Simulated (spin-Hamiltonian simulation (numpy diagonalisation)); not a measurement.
# Magnetic moment of tetrahedral Co²⁺ against temperature and field

Computed from a spin Hamiltonian for tetrahedral Co²⁺ in a powder, as isolated centres without exchange between them. Spin S = 3/2; g = 2.3418; D = 23900 MHz. χ is taken as moment over field at 0.5 T.

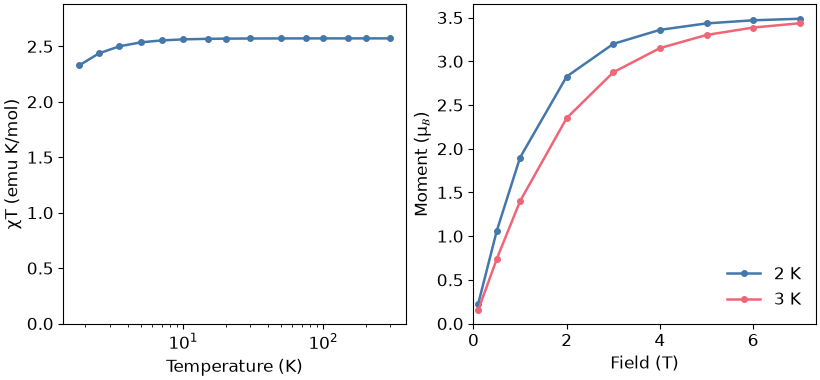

At 300 K χT is 2.572 emu K/mol, an effective moment of 4.53 μ_B. Free spins with S = 3/2 and these g values give the same: N_A μ_B² g² S(S + 1)/3k_B = 2.572. On cooling to 1.8 K it falls by 9.5 %. Saturation in the field of 0.5 T would account for 5.0 %; the rest comes from the zero-field splitting, which leaves mainly its lowest levels filled. At 2 K and 7 T the moment is 3.49 μ_B, close to the saturation value g S = 3.51 μ_B.
